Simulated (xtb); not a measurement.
**Run report: C₂H₄GeO (charge −1), frequency calculation (part 1 of 2)**

The run: frequency calculation of C₂H₄GeO, charge −1, multiplicity 2. Method and program: GFN2-xTB, GBSA solvent acetone (xtb 6.7.1).

The geometry was optimised with GFN2-xTB/GBSA(acetone).

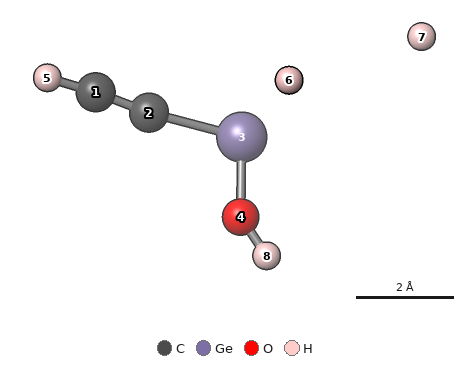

**Figure 1.** The structure as given in the input (ball-and-stick view, seen at a tilt; atoms are numbered from 1 in the order of the input). Sticks mark near contacts. Bond lengths as drawn: C–C 1.20 Å, C–Ge 2.02 Å, C–H 1.06 Å, Ge–O 1.70 Å and H–O 0.97 Å.

The input (geom.xyz):
```
8
C2H4GeO
C     -0.84540     2.24856    -1.09347
C     -0.54493     1.11090    -0.84112
Ge     0.16252    -0.73337    -0.41270
O     -1.24507    -1.49670     0.14376
H     -1.18452     3.23101    -1.31791
H      1.45354    -0.00016     1.73523
H      3.90348    -2.10681     1.20691
H     -1.60742    -2.31053     0.52349
```

File .CHRG:
```
-1
```

File .UHF:
```
1
```

Hardware: 1 thread of AMD EPYC (Zen 5), 16 GiB of memory available, shared host.

Command:
```bash
xtb geom.xyz --gbsa acetone --pop --hess --gfn 2 > geom.out
```

Output:
```
* xtb version 6.7.1
   ID    Z sym.   atoms
    1    6 C      1, 2
    2   32 Ge     3
    3    8 O      4
    4    1 H      5-8

           -------------------------------------------------
          |                Calculation Setup                |
           -------------------------------------------------

          program call               : xtb geom.xyz --gbsa acetone --pop --hess --gfn 2
          coordinate file            : geom.xyz
          omp threads                :                     1

molecular fragmentation (1/2 indicates fragments):
11111221
# atoms in fragment 1/2:     6     2
 fragment masses (1/2) :      114.66        2.02
CMA distance (Bohr)    :   6.752
constraining FC (au)   :  0.0500

           -------------------------------------------------
          |                 G F N 2 - x T B                 |
           -------------------------------------------------

      * Hamiltonian:
        H0-scaling (s, p, d)           1.850000    2.230000    2.230000
        zeta-weighting                 0.500000
      * Dispersion:
        s8                             2.700000
        a1                             0.520000
        a2                             5.000000
        s9                             5.000000
      * Repulsion:
        kExp                           1.500000    1.000000
        rExp                           1.000000
      * Coulomb:
        alpha                          2.000000
        third order                    shell-resolved
        anisotropic                    true
        a3                             3.000000
        a5                             4.000000
        cn-shift                       1.200000
        cn-exp                         4.000000
        max-rad                        5.000000

      * Solvation model:               GBSA
        Solvent                        acetone
        Parameter file                 internal GFN2-xTB/GBSA
        Dielectric constant                2.0700E+01
        Reference state                gsolv [1 M gas/solution]
        Free energy shift                  4.0156E-03 Eh       2.5198E+00 kcal/mol
        Temperature                        2.9815E+02 K
        Density                            7.9000E-01 kg/L
        Solvent mass                       5.8080E+01 g/mol
        Interaction kernel             Still
        Born radius scaling (c1)           1.6568E+00
        Born radii integrator          GBOBC
        Born offset                        0.0000E+00 a0       0.0000E+00 AA
        H-bond correction              true
        Ion screening                  false
        Surface tension                    1.0000E-05 Eh       1.5569E+01 dyn/cm
        Grid points                               230 per atom

          ...................................................
          :                      SETUP                      :
          :.................................................:
          :  # basis functions                  26          :
          :  # atomic orbitals                  25          :
          :  # shells                           13          :
          :  # electrons                        23          :
          :  max. iterations                   250          :
          :  Hamiltonian                  GFN2-xTB          :
          :  restarted?                      false          :
          :  GBSA solvation                   true          :
          :  PC potential                    false          :
          :  electronic temp.          300.0000000     K    :
          :  accuracy                    1.0000000          :
          :  -> integral cutoff          0.2500000E+02      :
          :  -> integral neglect         0.1000000E-07      :
          :  -> SCF convergence          0.1000000E-05 Eh   :
          :  -> wf. convergence          0.1000000E-03 e    :
          :  Broyden damping             0.4000000          :
          :  net charge                         -1          :
          :  unpaired electrons                  1          :
          ...................................................

 iter      E             dE          RMSdq      gap      omega  full diag
   1    -12.1167294 -0.121167E+02  0.129E+01    2.21       0.0  T
   2    -12.1135570  0.317241E-02  0.891E+00    1.68       1.0  T
   3    -12.6344910 -0.520934E+00  0.649E+00    3.57       1.0  T
   4    -12.7154197 -0.809287E-01  0.555E+00    3.71       1.0  T
   5    -12.7059524  0.946730E-02  0.607E+00    3.81       1.0  T
   6    -12.7091438 -0.319144E-02  0.579E+00    3.72       1.0  T
   7    -12.7071354  0.200845E-02  0.281E+00    3.92       1.0  T
   8    -12.7168032 -0.966788E-02  0.488E+00    3.93       1.0  T
   9    -12.7179548 -0.115154E-02  0.514E+00    3.94       1.0  T
  10    -12.7133346  0.462016E-02  0.472E+00    3.90       1.0  T
  11    -12.7180511 -0.471647E-02  0.266E+00    3.90       1.0  T
  12    -12.7177454  0.305697E-03  0.285E+00    3.93       1.0  T
  13    -12.7250403 -0.729493E-02  0.155E+00    3.95       1.0  T
  14    -12.7136740  0.113663E-01  0.299E+00    3.91       1.0  T
  15    -12.7219606 -0.828653E-02  0.113E+00    3.96       1.0  T
  16    -12.7240110 -0.205047E-02  0.356E-01    3.96       1.0  T
  17    -12.7240760 -0.649688E-04  0.334E-01    3.96       1.0  T
  18    -12.7247177 -0.641713E-03  0.301E-01    3.96       1.0  T
  19    -12.7246385  0.792583E-04  0.257E-01    3.96       1.0  T
  20    -12.7252068 -0.568370E-03  0.104E-01    3.96       1.0  T
  21    -12.7252005  0.632586E-05  0.237E-01    3.96       1.0  T
  22    -12.7253503 -0.149838E-03  0.476E-02    3.96       1.0  T
  23    -12.7253553 -0.496401E-05  0.174E-02    3.96       2.0  T
  24    -12.7253586 -0.331952E-05  0.288E-02    3.96       1.2  T
  25    -12.7253590 -0.365496E-06  0.905E-03    3.96       3.9  T
  26    -12.7253591 -0.675962E-07  0.805E-04    3.96      43.9  T
  27    -12.7253590  0.213220E-07  0.373E-03    3.96       9.5  T
  28    -12.7253591 -0.283004E-07  0.167E-04    3.96     212.0  T

   *** convergence criteria satisfied after 28 iterations ***

         #    Occupation            Energy/Eh            Energy/eV
      -------------------------------------------------------------
         1        2.0000           -0.7485673             -20.3696
       ...           ...                  ...                  ...
         6        2.0000           -0.5317240             -14.4689
         7        2.0000           -0.5262466             -14.3199
         8        2.0000           -0.5114245             -13.9166
         9        2.0000           -0.4897803             -13.3276
        10        2.0000           -0.4890576             -13.3079
        11        2.0000           -0.4736990             -12.8900
        12        1.0000           -0.4305436             -11.7157 (HOMO)
        13                         -0.2851431              -7.7591 (LUMO)
        14                         -0.2491323              -6.7792
        15                         -0.2056698              -5.5966
        16                         -0.1585278              -4.3138
        17                         -0.1146159              -3.1189
       ...                                ...                  ...
        25                          1.2270373              33.3894
      -------------------------------------------------------------
                  HL-Gap            0.1454006 Eh            3.9566 eV
             Fermi-level           -0.4049823 Eh          -11.0201 eV

 SCC (total)                   0 d,  0 h,  0 min,  0.004 sec
 SCC setup                      ...        0 min,  0.000 sec (  3.349%)
 Dispersion                     ...        0 min,  0.000 sec (  0.792%)
 classical contributions        ...        0 min,  0.000 sec (  0.231%)
 integral evaluation            ...        0 min,  0.000 sec (  8.673%)
 iterations                     ...        0 min,  0.003 sec ( 71.283%)
 molecular gradient             ...        0 min,  0.001 sec ( 14.374%)
 printout                       ...        0 min,  0.000 sec (  1.128%)

         :::::::::::::::::::::::::::::::::::::::::::::::::::::
         ::                     SUMMARY                     ::
         :::::::::::::::::::::::::::::::::::::::::::::::::::::
         :: total energy             -12.568944789319 Eh    ::
         :: total w/o Gsasa/hb       -12.431070996213 Eh    ::
         :: gradient norm              0.000162292078 Eh/a0 ::
         :: HOMO-LUMO gap              3.956550814299 eV    ::
         ::.................................................::
         :: SCC energy               -12.725357266878 Eh    ::
         :: -> isotropic ES            0.310200748632 Eh    ::
         :: -> anisotropic ES         -0.034362551927 Eh    ::
         :: -> anisotropic XC          0.008092346100 Eh    ::
         :: -> dispersion             -0.054832022464 Eh    ::
         :: -> Gsolv                  -0.370633205260 Eh    ::
         ::    -> Gelec               -0.232759412153 Eh    ::
         ::    -> Gsasa               -0.012425616799 Eh    ::
         ::    -> Ghb                 -0.129463727312 Eh    ::
         ::    -> Gshift               0.004015551005 Eh    ::
         :: repulsion energy           0.156412477559 Eh    ::
         :: add. restraining           0.000000000000 Eh    ::
         :: total charge              -1.000000000000 e     ::
         :::::::::::::::::::::::::::::::::::::::::::::::::::::

           -------------------------------------------------
          |                Numerical Hessian                |
           -------------------------------------------------
step length          :   0.00500
SCC accuracy         :   0.30000
Hessian scale factor :   1.00000
frozen atoms in %    :   0.00000    0
RMS gradient         :   0.00016
estimated CPU  time      0.00 min

writing file <hessian>.

 projected vibrational frequencies (cm⁻¹)
eigval :       -0.00     0.00     0.00     0.00     0.00     0.00
eigval :       94.54   101.93   132.94   199.63   231.58   278.12
eigval :      313.42   346.26   423.71   529.71   595.57   613.07
eigval :      628.65   634.72   891.95  2121.92  3208.44  3401.51
           -------------------------------------------------
          |                Property Printout                |
           -------------------------------------------------

    * Orbital Energies and Occupations
```

Timing: the xtb run behind this (8 atoms in its input) took 0.09 s of wall time on one thread of AMD EPYC 9R45 (Zen 5). The machine was shared with other jobs, which can slow a run.
